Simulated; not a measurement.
## C4H6F2Sn: geometry relaxation (part 3 of 3)

C4H6F2Sn, SMILES C=[CH][Sn]([F])([F])[CH]=C; RKS PBE-D4/def2-SVP. The geometry: force-field start.

Geometry of the input (Å):
```
C  1.4050  0.1883  1.7230
C  1.4689  0.8494  0.5372
Sn -0.2448  1.0943  -0.7434
F  -1.5277  2.0792  0.2102
F  0.3162  2.0747  -2.3342
C  -0.9467  -0.7979  -1.3038
C  -1.3769  -1.6655  -0.3851
H  2.2621  0.1321  2.3460
H  0.4019  -0.1384  2.0798
H  2.4368  1.2427  0.2443
H  -0.9576  -1.0875  -2.3313
H  -1.7581  -2.6324  -0.6746
H  -1.4587  -1.3738  0.6465
```

### Trajectory as extended XYZ, continued
```
13
Properties=species:S:1:pos:R:3:forces:R:3 step=21 energy=-15492.64713
C     1.6621    0.0561    1.5638    0.0040   0.0099  -0.0180
C     1.2970    1.1349    0.8482    0.0006  -0.0037   0.0057
Sn   -0.1046    1.0120   -0.7670    0.0089  -0.0273   0.0446
F    -1.4414    2.4155   -0.4776   -0.0076   0.0153  -0.0033
F     0.7501    1.6133   -2.4226    0.0171   0.0051  -0.0176
C    -1.0921   -0.8320   -1.2248    0.0063  -0.0085   0.0072
C    -1.6005   -1.6484   -0.2845    0.0137   0.0257   0.0145
H     2.3814    0.1415    2.3986   -0.0079  -0.0156  -0.0069
H     1.2782   -0.9588    1.3593   -0.0049   0.0150  -0.0143
H     1.7092    2.1329    1.0807   -0.0327  -0.0148  -0.0080
H    -1.1583   -1.0887   -2.2967    0.0006   0.0005   0.0101
H    -2.1038   -2.5934   -0.5577    0.0006   0.0034   0.0106
H    -1.5568   -1.4199    0.7951    0.0013  -0.0051  -0.0246
13
Properties=species:S:1:pos:R:3:forces:R:3 step=22 energy=-15492.65106
C     1.6605    0.0359    1.5313   -0.0202   0.0313  -0.0155
C     1.2670    1.1351    0.8615    0.0214   0.0035   0.0421
Sn   -0.1067    1.0225   -0.7768    0.0178  -0.0150   0.0339
F    -1.4379    2.4381   -0.5215   -0.0037   0.0037  -0.0059
F     0.7800    1.6047   -2.4230    0.0070  -0.0002  -0.0119
C    -1.0858   -0.8303   -1.2166   -0.0010   0.0052   0.0017
C    -1.5878   -1.6324   -0.2607    0.0091   0.0181   0.0054
H     2.3644    0.1090    2.3804   -0.0060  -0.0285  -0.0108
H     1.3118   -0.9820    1.2770    0.0158   0.0605  -0.0123
H     1.6386    2.1371    1.1478   -0.0440  -0.0750  -0.0299
H    -1.1543   -1.1044   -2.2838   -0.0003  -0.0012   0.0038
H    -2.0888   -2.5840   -0.5148    0.0026   0.0025   0.0090
H    -1.5404   -1.3841    0.8139    0.0016  -0.0049  -0.0096
13
Properties=species:S:1:pos:R:3:forces:R:3 step=23 energy=-15492.65230
C     1.6512    0.0041    1.4860   -0.0570   0.0767  -0.0827
C     1.2177    1.1324    0.8867    0.0931   0.0181   0.1204
Sn   -0.1077    1.0417   -0.7920   -0.0081  -0.0021   0.0003
F    -1.4369    2.4703   -0.5952    0.0275  -0.0191  -0.0051
F     0.8215    1.5875   -2.4292   -0.0052  -0.0042   0.0262
C    -1.0776   -0.8220   -1.2041   -0.0101  -0.0020   0.0039
C    -1.5652   -1.6034   -0.2235    0.0368  -0.0163  -0.0143
H     2.3383    0.0533    2.3512   -0.0234  -0.0479  -0.0155
H     1.3577   -1.0139    1.1525    0.0453   0.2248   0.0330
H     1.5320    2.1359    1.2481   -0.0717  -0.2602  -0.0776
H    -1.1509   -1.1228   -2.2638   -0.0130   0.0064   0.0079
H    -2.0590   -2.5670   -0.4465    0.0007   0.0190   0.0067
H    -1.5007   -1.3307    0.8442   -0.0149   0.0068  -0.0033
13
Properties=species:S:1:pos:R:3:forces:R:3 step=24 energy=-15492.65507
C     1.6579    0.0063    1.4821   -0.0280   0.2450   0.0015
C     1.2192    1.1322    0.8841    0.0100  -0.1734   0.0495
Sn   -0.1051    1.0373   -0.7940    0.0213   0.0006   0.0046
F    -1.4288    2.4698   -0.5951    0.0116  -0.0124  -0.0058
F     0.8290    1.5860   -2.4267   -0.0068  -0.0064   0.0052
C    -1.0792   -0.8243   -1.2038   -0.0028   0.0093  -0.0056
C    -1.5620   -1.6066   -0.2221   -0.0227   0.0180  -0.0160
H     2.3275    0.0553    2.3601    0.0109  -0.0353  -0.0177
H     1.3783   -1.0043    1.1407   -0.0158  -0.0184  -0.0361
H     1.5144    2.1296    1.2529    0.0013  -0.0144   0.0044
H    -1.1632   -1.1206   -2.2636   -0.0054  -0.0024  -0.0016
H    -2.0690   -2.5627   -0.4448    0.0132  -0.0099   0.0032
H    -1.4987   -1.3326    0.8449    0.0131  -0.0004   0.0144
13
Properties=species:S:1:pos:R:3:forces:R:3 step=25 energy=-15492.65558
C     1.6514    0.0073    1.4820   -0.0139   0.1449   0.0128
C     1.2157    1.1337    0.8865    0.0005  -0.0819   0.0364
Sn   -0.1044    1.0373   -0.7929    0.0222   0.0066  -0.0120
F    -1.4078    2.4870   -0.6018   -0.0278   0.0036   0.0049
F     0.8199    1.5720   -2.4343    0.0238  -0.0029  -0.0122
C    -1.0834   -0.8206   -1.2019    0.0026   0.0092   0.0074
C    -1.5527   -1.6105   -0.2199   -0.0331   0.0100  -0.0099
H     2.3173    0.0480    2.3629    0.0130  -0.0268  -0.0107
H     1.3707   -0.9998    1.1306   -0.0007  -0.0248  -0.0187
H     1.5062    2.1309    1.2607   -0.0011  -0.0225  -0.0057
H    -1.1752   -1.1114   -2.2621   -0.0100  -0.0036  -0.0170
H    -2.0586   -2.5672   -0.4426    0.0143  -0.0083   0.0047
H    -1.4787   -1.3415    0.8474    0.0103  -0.0034   0.0200
13
Properties=species:S:1:pos:R:3:forces:R:3 step=26 energy=-15492.65519 accepted=F
C     1.6464    0.0074    1.4847    0.0928   0.0941  -0.0130
C     1.1902    1.1310    0.9034    0.0087  -0.0874  -0.0586
Sn   -0.0976    1.0358   -0.8011   -0.0680  -0.0059   0.0520
F    -1.4041    2.4843   -0.6243   -0.0168   0.0314  -0.0140
F     0.8544    1.5585   -2.4305    0.0207  -0.0017  -0.0019
C    -1.0994   -0.8115   -1.2031    0.0124   0.0028  -0.0224
C    -1.5545   -1.6031   -0.2158    0.0691  -0.0309   0.0079
H     2.3327    0.0436    2.3501   -0.0411  -0.0072   0.0254
H     1.3874   -0.9963    1.1140   -0.0325  -0.1011  -0.0147
H     1.4735    2.1254    1.2799    0.0124   0.0910   0.0426
H    -1.2089   -1.0989   -2.2628   -0.0074  -0.0116  -0.0052
H    -2.0464   -2.5686   -0.4318   -0.0402   0.0192  -0.0002
H    -1.4533   -1.3423    0.8519   -0.0101   0.0074   0.0022
13
Properties=species:S:1:pos:R:3:forces:R:3 step=27 energy=-15492.65666
C     1.6519    0.0075    1.4819   -0.0056   0.0490   0.0055
C     1.2073    1.1319    0.8918    0.0008  -0.0192   0.0045
Sn   -0.1043    1.0387   -0.7951    0.0036  -0.0119   0.0001
F    -1.4136    2.4849   -0.6117   -0.0066   0.0043  -0.0036
F     0.8370    1.5659   -2.4300    0.0102   0.0027  -0.0015
C    -1.0885   -0.8172   -1.2031   -0.0034   0.0067  -0.0007
C    -1.5526   -1.6071   -0.2185    0.0032  -0.0019  -0.0006
H     2.3221    0.0459    2.3596    0.0052  -0.0139  -0.0054
H     1.3772   -1.0001    1.1248    0.0029  -0.0082  -0.0050
H     1.4956    2.1289    1.2669   -0.0044  -0.0073   0.0037
H    -1.1887   -1.1068   -2.2631   -0.0070  -0.0013  -0.0044
H    -2.0559   -2.5659   -0.4381    0.0002   0.0008   0.0032
H    -1.4671   -1.3414    0.8493    0.0007   0.0001   0.0042
13
Properties=species:S:1:pos:R:3:forces:R:3 step=28 energy=-15492.65784
C     1.6498    0.0035    1.4724    0.0161  -0.0464  -0.0323
C     1.1814    1.1296    0.9059   -0.0008   0.0236  -0.0072
Sn   -0.1022    1.0397   -0.8030   -0.0057   0.0064   0.0069
F    -1.4038    2.4972   -0.6518    0.0052  -0.0005  -0.0085
F     0.8761    1.5488   -2.4228   -0.0060  -0.0048   0.0127
C    -1.1002   -0.8106   -1.2019   -0.0095  -0.0125  -0.0098
C    -1.5391   -1.6030   -0.2071    0.0046   0.0141   0.0034
H     2.3182    0.0318    2.3518   -0.0135   0.0018   0.0053
H     1.4049   -1.0011    1.0821    0.0104   0.0286   0.0264
H     1.4412    2.1250    1.3055   -0.0061  -0.0098   0.0039
H    -1.2310   -1.0955   -2.2607    0.0000   0.0000   0.0201
H    -2.0502   -2.5604   -0.4153    0.0001   0.0061   0.0017
H    -1.4248   -1.3399    0.8595    0.0051  -0.0066  -0.0226
13
Properties=species:S:1:pos:R:3:forces:R:3 step=29 energy=-15492.65838
C     1.6547    0.0000    1.4601   -0.0230  -0.0752  -0.0416
C     1.1570    1.1267    0.9197    0.0085   0.0239   0.0024
Sn   -0.0999    1.0398   -0.8097   -0.0053   0.0289  -0.0146
F    -1.3884    2.5131   -0.6970    0.0187  -0.0122  -0.0036
F     0.9123    1.5245   -2.4173   -0.0169  -0.0111   0.0279
C    -1.1149   -0.8026   -1.2012   -0.0296  -0.0335  -0.0098
C    -1.5285   -1.5972   -0.1965    0.0563   0.0094   0.0116
H     2.3077    0.0195    2.3515   -0.0091   0.0137  -0.0054
H     1.4423   -1.0003    1.0376    0.0286   0.0587   0.0402
H     1.3773    2.1193    1.3500   -0.0022  -0.0241  -0.0009
H    -1.2803   -1.0804   -2.2581    0.0038   0.0112   0.0589
H    -2.0472   -2.5531   -0.3932   -0.0106   0.0149   0.0031
H    -1.3717   -1.3439    0.8687   -0.0192  -0.0046  -0.0682
13
Properties=species:S:1:pos:R:3:forces:R:3 step=30 energy=-15492.65890
C     1.6575    0.0000    1.4595   -0.0116  -0.0184  -0.0421
C     1.1518    1.1253    0.9229    0.0058  -0.0064   0.0038
Sn   -0.0999    1.0388   -0.8105   -0.0013   0.0219  -0.0150
F    -1.3839    2.5165   -0.7059    0.0186  -0.0122  -0.0026
F     0.9200    1.5163   -2.4153   -0.0157  -0.0084   0.0247
C    -1.1191   -0.8014   -1.2018   -0.0157  -0.0219   0.0140
C    -1.5247   -1.5986   -0.1962    0.0114   0.0195  -0.0103
H     2.3082    0.0219    2.3522   -0.0068   0.0135   0.0031
H     1.4586   -0.9991    1.0314    0.0108   0.0212   0.0234
H     1.3617    2.1170    1.3592    0.0010  -0.0100   0.0064
H    -1.2941   -1.0752   -2.2571    0.0029   0.0035   0.0266
H    -2.0517   -2.5501   -0.3912    0.0005   0.0022   0.0011
H    -1.3640   -1.3460    0.8674    0.0001  -0.0043  -0.0331
13
Properties=species:S:1:pos:R:3:forces:R:3 step=31 energy=-15492.65930
C     1.6639    0.0012    1.4573   -0.0174   0.0382  -0.0140
C     1.1446    1.1233    0.9265    0.0051  -0.0313   0.0057
Sn   -0.1002    1.0365   -0.8117    0.0043   0.0188  -0.0103
F    -1.3719    2.5252   -0.7178    0.0115  -0.0120  -0.0011
F     0.9305    1.5027   -2.4123   -0.0102  -0.0069   0.0131
C    -1.1286   -0.7987   -1.2022   -0.0010  -0.0001   0.0277
C    -1.5234   -1.6003   -0.1965   -0.0058   0.0036  -0.0272
H     2.3075    0.0283    2.3549    0.0022   0.0089   0.0032
H     1.4819   -0.9977    1.0247    0.0018  -0.0140  -0.0028
H     1.3376    2.1139    1.3726    0.0042  -0.0032   0.0060
H    -1.3163   -1.0667   -2.2557   -0.0030  -0.0023  -0.0097
H    -2.0557   -2.5490   -0.3900    0.0016  -0.0031   0.0000
H    -1.3496   -1.3534    0.8650    0.0066   0.0033   0.0094
13
Properties=species:S:1:pos:R:3:forces:R:3 step=32 energy=-15492.65954
C     1.6691    0.0025    1.4564   -0.0052   0.0526  -0.0140
C     1.1318    1.1204    0.9339    0.0139  -0.0262   0.0149
Sn   -0.0987    1.0341   -0.8143   -0.0071   0.0159  -0.0093
F    -1.3550    2.5367   -0.7382    0.0095  -0.0122   0.0005
F     0.9460    1.4808   -2.4110   -0.0030  -0.0045   0.0090
C    -1.1423   -0.7930   -1.2024    0.0056   0.0032   0.0210
C    -1.5194   -1.6020   -0.1960   -0.0094  -0.0001  -0.0207
H     2.3066    0.0351    2.3582   -0.0035   0.0008   0.0027
H     1.5132   -0.9958    1.0120   -0.0052  -0.0041  -0.0018
H     1.3027    2.1096    1.3935    0.0001  -0.0236  -0.0044
H    -1.3518   -1.0510   -2.2543   -0.0032  -0.0008  -0.0072
H    -2.0589   -2.5472   -0.3870    0.0021  -0.0026   0.0016
H    -1.3228   -1.3649    0.8638    0.0054   0.0017   0.0074
13
Properties=species:S:1:pos:R:3:forces:R:3 step=33 energy=-15492.65963
C     1.6736    0.0050    1.4562   -0.0168   0.0278   0.0045
C     1.1281    1.1194    0.9353    0.0087  -0.0113   0.0141
Sn   -0.0985    1.0328   -0.8154    0.0008   0.0039  -0.0041
F    -1.3462    2.5425   -0.7468    0.0057  -0.0077  -0.0004
F     0.9547    1.4674   -2.4095   -0.0019  -0.0001   0.0013
C    -1.1505   -0.7896   -1.2022   -0.0018   0.0036   0.0052
C    -1.5173   -1.6050   -0.1972   -0.0050   0.0016  -0.0080
H     2.3034    0.0417    2.3634    0.0040  -0.0035  -0.0068
H     1.5278   -0.9945    1.0100    0.0010   0.0117  -0.0013
H     1.2877    2.1078    1.4008    0.0002  -0.0237  -0.0082
H    -1.3748   -1.0388   -2.2536    0.0004  -0.0004   0.0052
H    -2.0616   -2.5474   -0.3885    0.0032  -0.0008   0.0026
H    -1.3061   -1.3761    0.8620    0.0016  -0.0013  -0.0041
```

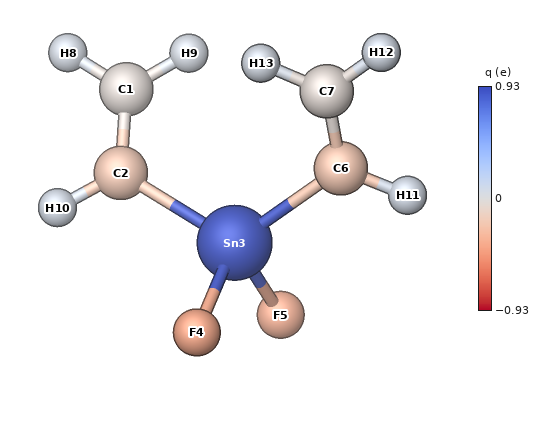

Figure 1. Mulliken charges, as the colour of each atom (ball-and-stick view, seen at a tilt; atoms are numbered from 1 in the order of the input). By element: C −0.21 to −0.04, Sn +0.88, F −0.38 and H +0.05 to +0.07 e.

### Summary

- outcome: converged
- total energy: −15492.6597 eV
- mean-field energy: −15492.3511 eV
- dispersion energy: −0.3086 eV
- SCF solution under orbital rotations: stable
- largest force (length of the vector) at the end: 0.033 eV/Å
- dipole moment: 4.58 D
- hardware: 4 threads of AMD EPYC, 31 GiB of memory available, shared host
- wall time: 100 s (CPU time 6.1 min)
- peak memory: 0.22 GiB
